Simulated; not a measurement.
## Run report: AlGa$_{3}$O$_{6}$, geometry relaxation (part 1 of 2)

System: AlGa$_{3}$O$_{6}$ (R3, 10 atoms in the cell).
Method: DFT PBEsol, scalar-relativistic, plane waves, PAW, no spin polarisation.

The structure was built on a prototype by a generator; it need not be a known phase.

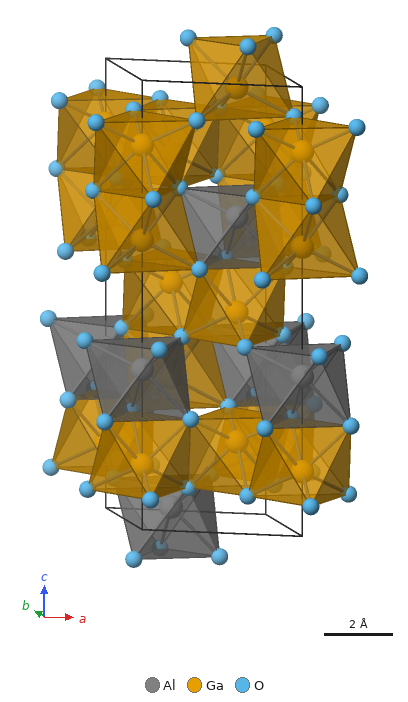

*The starting structure (polyhedral view of the cell 3 times as large as that of the calculation, set on its symmetry axes, seen slightly off an axis; polyhedra are completed across the faces of the cell).*

## Input file
```yaml
crystal:
  lattice:
    - [2.47200751, 1.4272142, 4.45041618]
    - [-2.47200751, 1.4272142, 4.45041618]
    - [0.0, -2.8544284, 4.45041618]
  atoms:
    - { symbol: Al, position: [0.35596, 0.35596, 0.35596] }
    - { symbol: Ga, position: [0.14404, 0.14404, 0.14404] }
    - { symbol: Ga, position: [0.64404, 0.64404, 0.64404] }
    - { symbol: Ga, position: [0.85596, 0.85596, 0.85596] }
    - { symbol: O, position: [0.5526, 0.9474, 0.25] }
    - { symbol: O, position: [0.25, 0.5526, 0.9474] }
    - { symbol: O, position: [0.9474, 0.25, 0.5526] }
    - { symbol: O, position: [0.4474, 0.0526, 0.75] }
    - { symbol: O, position: [0.75, 0.4474, 0.0526] }
    - { symbol: O, position: [0.0526, 0.75, 0.4474] }
basis:
  ecutwfc: 420
kpoints:
  mp_grid: { grid: [6, 6, 6] }
hamiltonian:
  xc: pbesol
scf:
  occupations: { method: gaussian, width: 0.1 }
output:
  forces: true
  stress: true
  eigenvalues: true
relax:
  adjacent_minimum: "off"
  f_tol: 0.05
  max_steps: 80
  cell: { stress_tol: 0.5 }
```

Command:
```bash
dft run input.yaml --threads 4 --pin off --max-ram 10240MiB --backend cpu --events-out ev --progress --plain --runs-dir out
```

## Output
```
Engine: dft, aarch64-unknown-linux-gnu
Pseudopotentials: kind: paw
Pseudopotential: Al, paw, valence charge 3, recommended cutoff 420 eV (normal), Al.paw
Pseudopotential: Ga, paw, valence charge 13, recommended cutoff 420 eV (normal), Ga.paw
Pseudopotential: O, paw, valence charge 6, recommended cutoff 420 eV (normal), O.paw
Functional definition: PBEsol
  exchange = pbesol_x
  correlation = pbesol_c
Crystal: 10 atoms, lattice volume = 94.209 Å³
Basis set: ecut = 420 eV, 1851 PW (Γ), exchange–correlation on 72×72×72 points (8 copies of the dense FFT grid, shifted against one another)
Bands: 49, of which v1, the nominal top of the filled ones, is band 39 counted from 1 (38 counted from 0)
Symmetry: 3 space group operations
Space group: R3 (ITA 146), of the structure as read, at distance tolerance 4.6e-5 Å
k-points: 40 of 216 (time reversal used)
Non-local potential: Al, projectors of the file, l = 0: 2, l = 1: 2, l = 2: 1
Non-local potential: Ga, projectors of the file, l = 0: 2, l = 1: 2, l = 2: 3, l = 3: 1
Non-local potential: O, projectors of the file, l = 0: 2, l = 1: 2, l = 2: 1
PAW form: soft (Blöchl's): semilocal exchange-correlation on the pseudo side does not see the compensation charge
PAW frozen core: Al, regenerated for the run's functional, and the local potential with it (the file was generated under x = pbe(κ = 0.804, μ = 0.2195149727645171), c = pbe(β = 0.06672455060314922))
PAW frozen core: Ga, regenerated for the run's functional, and the local potential with it (the file was generated under x = pbe(κ = 0.804, μ = 0.2195149727645171), c = pbe(β = 0.06672455060314922))
PAW frozen core: O, regenerated for the run's functional, and the local potential with it (the file was generated under x = pbe(κ = 0.804, μ = 0.2195149727645171), c = pbe(β = 0.06672455060314922))
PAW one-centre angular grid: Al, 110 points (default); XC on 64 Gauss nodes
PAW one-centre angular grid: Ga, 590 points (default); XC on 64 Gauss nodes
PAW one-centre angular grid: O, 110 points (default); XC on 64 Gauss nodes
Initial density: superposition of atomic densities (neutral atoms: chi_scale 0, normalization atom), corrected by the library's trained network
Initial wavefunctions: pseudopotential atomic-orbital guess
Functional: x = pbesol(κ = 0.804, μ = 0.12345679012345678), c = pbesol(β = 0.046)
SCF iter   1: F=—  HF=-15125.863635 eV  |F-HF|=—  |Δ(HF+E_count)|=         —  Δρ=1.70e-2  dr2=2.06e-1  ethr=1.77e-3  ⟨swp⟩=6.4  Hψ=7740  notcnv=0  defer=27
preconditioner: auto → Resta (q_TF=auto, 2.644 Å⁻¹)  ε∞=4.5  [insulator: Δε(μ)=3.270 eV  Ē_g=17.979 eV  σ=0.100 eV  W_gap=1.00  n_scr=26 (ndim 8)  ℏωp=33.8 eV  f_vac=0.008  D(μ)=0.00/eV (n_scr^D=0)  ε∞_Penn≈4.5]
SCF iter   2: F=—  HF=-15125.802716 eV  |F-HF|=—  |Δ(HF+E_count)|=   6.09e-2  Δρ=2.26e-3  dr2=2.55e-3  ethr=2.64e-4  ⟨swp⟩=2.0  Hψ=3087  notcnv=0  defer=157
SCF iter   3: F=—  HF=-15125.802824 eV  |F-HF|=—  |Δ(HF+E_count)|=   1.08e-4  Δρ=1.15e-3  dr2=6.80e-4  ethr=3.26e-6  ⟨swp⟩=2.0  Hψ=2589  notcnv=0  defer=157
SCF iter   4: F=—  HF=-15125.802949 eV  |F-HF|=—  |Δ(HF+E_count)|=   1.25e-4  Δρ=4.22e-4  dr2=1.01e-4  ethr=8.72e-7  ⟨swp⟩=2.8  Hψ=3633  notcnv=0  defer=157
SCF iter   5: F=—  HF=-15125.802888 eV  |F-HF|=—  |Δ(HF+E_count)|=   6.12e-5  Δρ=8.96e-5  dr2=7.39e-6  ethr=1.30e-7  ⟨swp⟩=2.9  Hψ=3855  notcnv=0  defer=157
SCF iter   6: F=—  HF=-15125.802888 eV  |F-HF|=—  |Δ(HF+E_count)|=   6.63e-7  Δρ=3.20e-5  dr2=6.34e-7  ethr=9.47e-9  ⟨swp⟩=2.0  Hψ=3362  notcnv=0  defer=157
SCF iter   7: F=-15125.802888 eV  HF=-15125.802888 eV  |F-HF|=2.74e-8  |Δ(HF+E_count)|=   1.03e-7  Δρ=5.26e-6  dr2=2.20e-8  ethr=1.28e-10  ⟨swp⟩=10.3  Hψ=8730  notcnv=0
SCF 1 converged in 7 iterations: F = -15125.802888 eV  dr2 = 2.20e-8
  greatest PAW one-centre occupation: 0.998 electrons in one spin orbital (limit 2), on the Ga atom at site 3 (counted from 0), in its partial waves of l = 2
relax step   1: F+E_penalty+E_count = -15125.80288817 eV  Δ(F+E_penalty+E_count) = +0.000e0 eV  max|allowed force component| = 1.050e0 eV/Å  Δτ_max = 0.0000 Å  P = +0.656 GPa  Ω = 94.209 Å³  (7 SCF iters, dr2 threshold 1.00e-7 eV, accepted)
Crystal: 10 atoms, lattice volume = 94.367 Å³
Initial density: handed on by an earlier stage of this run
Initial wavefunctions: those handed on with the density
iter 1 solved again at ethr=1.22e-5 eV; its pass at ethr=3.10e-3 eV (dr2=9.55e-3 eV) is discarded
SCF iter   1: F=—  HF=-15125.924343 eV  |F-HF|=—  |Δ(HF+E_count)|=         —  Δρ=3.73e-3  dr2=1.01e-2  ethr=1.22e-5  ⟨swp⟩=2.7  Hψ=7626  notcnv=0
preconditioner: auto → Resta (q_TF=auto, 2.643 Å⁻¹)  ε∞=4.5  [insulator: Δε(μ)=3.357 eV  Ē_g=18.007 eV  σ=0.100 eV  W_gap=1.00  n_scr=26 (ndim 8)  ℏωp=33.8 eV  f_vac=0.008  D(μ)=0.00/eV (n_scr^D=0)  ε∞_Penn≈4.5]
SCF iter   2: F=—  HF=-15125.921807 eV  |F-HF|=—  |Δ(HF+E_count)|=   2.54e-3  Δρ=1.90e-3  dr2=2.91e-3  ethr=1.22e-5  ⟨swp⟩=2.0  Hψ=2939  notcnv=0
SCF iter   3: F=—  HF=-15125.920973 eV  |F-HF|=—  |Δ(HF+E_count)|=   8.33e-4  Δρ=3.99e-4  dr2=1.35e-4  ethr=3.73e-6  ⟨swp⟩=2.2  Hψ=3263  notcnv=0
SCF iter   4: F=—  HF=-15125.920903 eV  |F-HF|=—  |Δ(HF+E_count)|=   7.05e-5  Δρ=1.39e-4  dr2=1.70e-5  ethr=1.73e-7  ⟨swp⟩=2.0  Hψ=3320  notcnv=0
SCF iter   5: F=—  HF=-15125.920899 eV  |F-HF|=—  |Δ(HF+E_count)|=   3.47e-6  Δρ=8.12e-5  dr2=4.72e-6  ethr=2.19e-8  ⟨swp⟩=2.0  Hψ=3342  notcnv=0
SCF iter   6: F=-15125.920898 eV  HF=-15125.920898 eV  |F-HF|=7.49e-8  |Δ(HF+E_count)|=   1.64e-6  Δρ=1.54e-5  dr2=2.05e-7  ethr=1.28e-9  ⟨swp⟩=5.5  Hψ=8560  notcnv=0
SCF 2 converged in 6 iterations: F = -15125.920898 eV  dr2 = 2.05e-7
relax step   2: F+E_penalty+E_count = -15125.92089788 eV  Δ(F+E_penalty+E_count) = -1.180e-1 eV  max|allowed force component| = 5.034e-1 eV/Å  Δτ_max = 0.0334 Å  P = -0.303 GPa  Ω = 94.367 Å³  energy of the carried Pulay correction = -8.962e-4 eV  (6 SCF iters, dr2 threshold 1.00e-6 eV, accepted)
Crystal: 10 atoms, lattice volume = 93.972 Å³
Basis set: ecut = 420 eV, 1839 PW (Γ), exchange–correlation on 72×72×72 points (8 copies of the dense FFT grid, shifted against one another)
iter 1 solved again at ethr=2.27e-5 eV; its pass at ethr=3.10e-3 eV (dr2=1.77e-2 eV) is discarded
SCF iter   1: F=—  HF=-15125.982668 eV  |F-HF|=—  |Δ(HF+E_count)|=         —  Δρ=4.99e-3  dr2=1.85e-2  ethr=2.27e-5  ⟨swp⟩=2.1  Hψ=8172  notcnv=0
preconditioner: auto → Resta (q_TF=auto, 2.645 Å⁻¹)  ε∞=4.5  [insulator: Δε(μ)=3.346 eV  Ē_g=18.054 eV  σ=0.100 eV  W_gap=1.00  n_scr=26 (ndim 8)  ℏωp=33.8 eV  f_vac=0.008  D(μ)=0.00/eV (n_scr^D=0)  ε∞_Penn≈4.5]
SCF iter   2: F=—  HF=-15125.978018 eV  |F-HF|=—  |Δ(HF+E_count)|=   4.65e-3  Δρ=2.60e-3  dr2=5.67e-3  ethr=2.27e-5  ⟨swp⟩=1.1  Hψ=2050  notcnv=0
SCF iter   3: F=—  HF=-15125.976427 eV  |F-HF|=—  |Δ(HF+E_count)|=   1.59e-3  Δρ=6.55e-4  dr2=2.96e-4  ethr=7.27e-6  ⟨swp⟩=2.4  Hψ=3175  notcnv=0
SCF iter   4: F=—  HF=-15125.976328 eV  |F-HF|=—  |Δ(HF+E_count)|=   9.90e-5  Δρ=2.01e-4  dr2=4.14e-5  ethr=3.79e-7  ⟨swp⟩=2.0  Hψ=3293  notcnv=0
SCF iter   5: F=—  HF=-15125.976319 eV  |F-HF|=—  |Δ(HF+E_count)|=   9.12e-6  Δρ=5.86e-5  dr2=4.44e-6  ethr=5.31e-8  ⟨swp⟩=2.0  Hψ=3047  notcnv=0
SCF iter   6: F=-15125.976318 eV  HF=-15125.976319 eV  |F-HF|=5.21e-7  |Δ(HF+E_count)|=   4.46e-7  Δρ=3.08e-5  dr2=7.03e-7  ethr=1.28e-9  ⟨swp⟩=7.7  Hψ=8657  notcnv=0
SCF 3 converged in 6 iterations: F = -15125.976318 eV  dr2 = 7.03e-7
relax step   3: F+E_penalty+E_count = -15125.97631802 eV  Δ(F+E_penalty+E_count) = -5.542e-2 eV  max|allowed force component| = 1.936e-1 eV/Å  Δτ_max = 0.0385 Å  P = +0.407 GPa  Ω = 93.972 Å³  energy of the carried Pulay correction = +1.340e-3 eV  (6 SCF iters, dr2 threshold 1.00e-6 eV, accepted)
Crystal: 10 atoms, lattice volume = 94.033 Å³
iter 1 solved again at ethr=1.70e-5 eV; its pass at ethr=3.10e-3 eV (dr2=1.32e-2 eV) is discarded
SCF iter   1: F=—  HF=-15125.983651 eV  |F-HF|=—  |Δ(HF+E_count)|=         —  Δρ=6.41e-3  dr2=1.34e-2  ethr=1.70e-5  ⟨swp⟩=2.7  Hψ=7855  notcnv=0
preconditioner: auto → Resta (q_TF=auto, 2.645 Å⁻¹)  ε∞=4.5  [insulator: Δε(μ)=3.312 eV  Ē_g=18.040 eV  σ=0.100 eV  W_gap=1.00  n_scr=26 (ndim 8)  ℏωp=33.8 eV  f_vac=0.007  D(μ)=0.00/eV (n_scr^D=0)  ε∞_Penn≈4.5]
SCF iter   2: F=—  HF=-15125.979323 eV  |F-HF|=—  |Δ(HF+E_count)|=   4.33e-3  Δρ=3.07e-3  dr2=2.96e-3  ethr=1.70e-5  ⟨swp⟩=2.3  Hψ=2381  notcnv=0
SCF iter   3: F=—  HF=-15125.978616 eV  |F-HF|=—  |Δ(HF+E_count)|=   7.07e-4  Δρ=4.48e-4  dr2=1.60e-4  ethr=3.80e-6  ⟨swp⟩=2.9  Hψ=3934  notcnv=0
SCF iter   4: F=—  HF=-15125.978634 eV  |F-HF|=—  |Δ(HF+E_count)|=   1.80e-5  Δρ=1.61e-4  dr2=2.14e-5  ethr=2.05e-7  ⟨swp⟩=2.8  Hψ=3492  notcnv=0
SCF iter   5: F=—  HF=-15125.978643 eV  |F-HF|=—  |Δ(HF+E_count)|=   9.05e-6  Δρ=5.10e-5  dr2=2.42e-6  ethr=2.74e-8  ⟨swp⟩=2.8  Hψ=3699  notcnv=0
SCF iter   6: F=-15125.978644 eV  HF=-15125.978644 eV  |F-HF|=2.47e-7  |Δ(HF+E_count)|=   6.69e-7  Δρ=1.96e-5  dr2=2.87e-7  ethr=1.28e-9  ⟨swp⟩=6.4  Hψ=8358  notcnv=0
SCF 4 converged in 6 iterations: F = -15125.978644 eV  dr2 = 2.87e-7
relax step   4: F+E_penalty+E_count = -15125.97864360 eV  Δ(F+E_penalty+E_count) = -2.326e-3 eV  max|allowed force component| = 8.998e-2 eV/Å  Δτ_max = 0.0327 Å  P = +0.089 GPa  Ω = 94.033 Å³  energy of the carried Pulay correction = +9.966e-4 eV  (6 SCF iters, dr2 threshold 1.00e-6 eV, accepted)
Crystal: 10 atoms, lattice volume = 94.158 Å³
iter 1 solved again at ethr=2.80e-6 eV; its pass at ethr=3.10e-3 eV (dr2=2.19e-3 eV) is discarded
SCF iter   1: F=—  HF=-15125.982716 eV  |F-HF|=—  |Δ(HF+E_count)|=         —  Δρ=2.69e-3  dr2=2.20e-3  ethr=2.80e-6  ⟨swp⟩=2.2  Hψ=7030  notcnv=0
preconditioner: auto → Resta (q_TF=auto, 2.644 Å⁻¹)  ε∞=4.5  [insulator: Δε(μ)=3.311 eV  Ē_g=18.036 eV  σ=0.100 eV  W_gap=1.00  n_scr=26 (ndim 8)  ℏωp=33.8 eV  f_vac=0.008  D(μ)=0.00/eV (n_scr^D=0)  ε∞_Penn≈4.5]
SCF iter   2: F=—  HF=-15125.982028 eV  |F-HF|=—  |Δ(HF+E_count)|=   6.89e-4  Δρ=1.31e-3  dr2=5.23e-4  ethr=2.80e-6  ⟨swp⟩=2.4  Hψ=2276  notcnv=0
SCF iter   3: F=—  HF=-15125.981901 eV  |F-HF|=—  |Δ(HF+E_count)|=   1.27e-4  Δρ=1.54e-4  dr2=2.21e-5  ethr=6.71e-7  ⟨swp⟩=2.0  Hψ=2565  notcnv=0
SCF iter   4: F=—  HF=-15125.981903 eV  |F-HF|=—  |Δ(HF+E_count)|=   2.83e-6  Δρ=7.27e-5  dr2=5.09e-6  ethr=2.83e-8  ⟨swp⟩=2.0  Hψ=3318  notcnv=0
SCF iter   5: F=—  HF=-15125.981903 eV  |F-HF|=—  |Δ(HF+E_count)|=   3.10e-7  Δρ=2.90e-5  dr2=7.67e-7  ethr=6.53e-9  ⟨swp⟩=2.1  Hψ=3139  notcnv=0
SCF iter   6: F=-15125.981903 eV  HF=-15125.981903 eV  |F-HF|=5.03e-8  |Δ(HF+E_count)|=   1.35e-8  Δρ=8.70e-6  dr2=7.70e-8  ethr=6.49e-10  ⟨swp⟩=6.1  Hψ=7347  notcnv=0
SCF 5 converged in 6 iterations: F = -15125.981903 eV  dr2 = 7.70e-8
relax step   5: F+E_penalty+E_count = -15125.98190307 eV  Δ(F+E_penalty+E_count) = -3.259e-3 eV  max|allowed force component| = 3.294e-2 eV/Å  Δτ_max = 0.0126 Å  P = -0.149 GPa  Ω = 94.158 Å³  energy of the carried Pulay correction = +2.865e-4 eV  (6 SCF iters, dr2 threshold 5.06e-7 eV, accepted)
Initial wavefunctions: pseudopotential atomic-orbital guess (no wavefunctions were taken with the density)
iter 1 solved again at ethr=1.80e-8 eV; its pass at ethr=3.10e-3 eV (dr2=1.40e-5 eV) is discarded
SCF iter   1: F=—  HF=-15125.981613 eV  |F-HF|=—  |Δ(HF+E_count)|=         —  Δρ=1.44e-5  dr2=9.89e-8  ethr=1.80e-8  ⟨swp⟩=3.7  Hψ=13393  notcnv=0
preconditioner: auto → Resta (q_TF=auto, 2.644 Å⁻¹)  ε∞=4.5  [insulator: Δε(μ)=3.311 eV  Ē_g=18.036 eV  σ=0.100 eV  W_gap=1.00  n_scr=26 (ndim 8)  ℏωp=33.8 eV  f_vac=0.007  D(μ)=0.00/eV (n_scr^D=0)  ε∞_Penn≈4.5]
SCF iter   2: F=—  HF=-15125.981615 eV  |F-HF|=—  |Δ(HF+E_count)|=   1.56e-6  Δρ=6.44e-6  dr2=2.72e-8  ethr=1.27e-10  ⟨swp⟩=2.0  Hψ=3284  notcnv=0
SCF iter   3: F=—  HF=-15125.981615 eV  |F-HF|=—  |Δ(HF+E_count)|=   7.55e-9  Δρ=3.27e-6  dr2=1.04e-8  ethr=1.28e-11  ⟨swp⟩=7.5  Hψ=8046  notcnv=0
SCF iter   4: F=-15125.981615 eV  HF=-15125.981615 eV  |F-HF|=4.69e-10  |Δ(HF+E_count)|=   2.94e-9  Δρ=9.00e-7  dr2=6.26e-10  ethr=1.28e-11  ⟨swp⟩=4.0  Hψ=6543  notcnv=0
SCF 6 converged in 4 iterations: F = -15125.981615 eV  dr2 = 6.26e-10
relax step   6: F+E_penalty+E_count = -15125.98161485 eV  Δ(F+E_penalty+E_count) = +2.882e-4 eV  max|allowed force component| = 3.297e-2 eV/Å  Δτ_max = 0.0000 Å  P = -0.153 GPa  Ω = 94.158 Å³  stress off target by 1.88e-1 GPa  SCF on the basis re-selected at this cell (its energy is not comparable with the rows above)  (4 SCF iters)
```

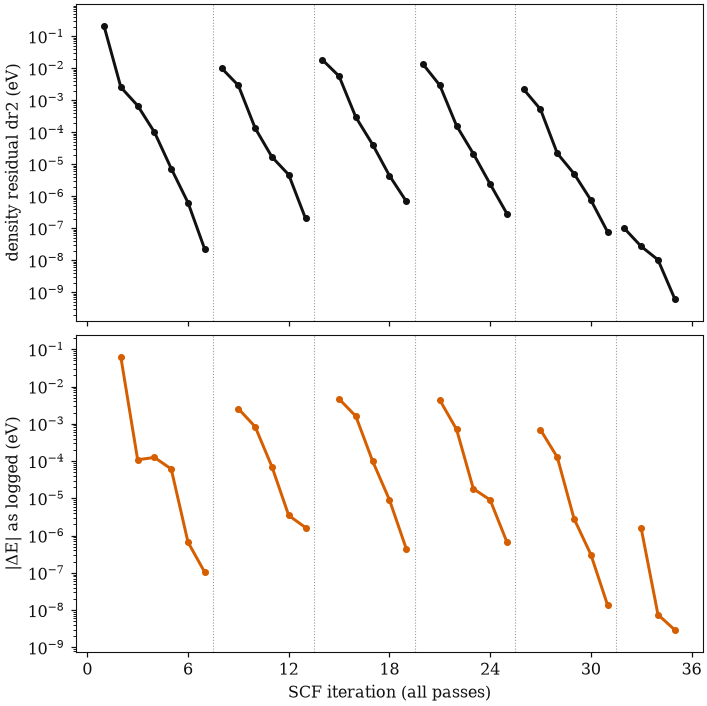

*Convergence of the self-consistent field: density residual dr2 and size of the energy change against the SCF iteration. The dotted lines part the SCF passes of the relaxation: geometry steps, rejected trials and re-solves on a re-selected basis.*

The 6 passes take 4 to 7 iterations each, 35 in all.

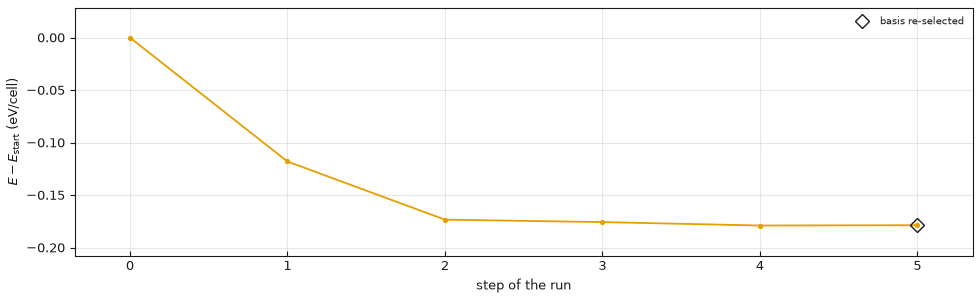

*Progress of the relaxation, step by step (the first geometry is step 0 here and step 1 in the log).*

Time and hardware: the PBEsol cell relaxation behind this (10 atoms in its input) needed 33 s of wall time on 4 threads of Arm Neoverse V1, with a peak memory of 0.49 GiB. The host was shared with other jobs. The program was a development build.
